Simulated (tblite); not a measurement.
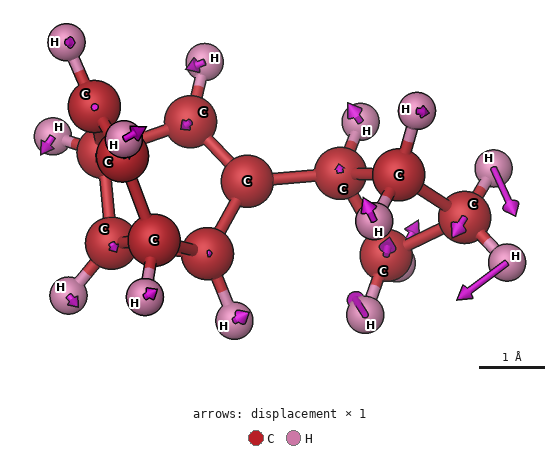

This is a relaxation of C12H14. The starting structure is drawn; purple arrows show the displacements, at their true length. The two geometries are superimposed by the best rigid fit.

A ball-and-stick model, seen at a tilt.

These are results of tblite, GFN2-xTB geometry optimisation, gas phase, not measurements. 

Q: Which element moves most?

A: Hydrogen: up to 1.05 Å, against 0.45 Å for carbon.

Q: Describe the change and its energy.

A: After 112 geometry steps the energy has fallen by 23.3 kcal/mol. The atom that moves furthest after the best rigid fit is an H atom (1.05 Å). Largest moves by element: H 1.05 Å, C 0.45 Å. Some distances before and after: C–C 1.471 → 1.556 Å, C–H 1.140 → 1.080 Å, C–C 1.481 → 1.529 Å, C–H 1.120 → 1.088 Å. Bond angles that change, for instance: H–C–H 117.8° → 108.6°, C–C–H 117.1° → 109.3°, H–C–H 115.7° → 108.8°. The run took 1.7 s on 2 threads of Intel(R) Xeon(R) Platinum 8488C, on a shared host.
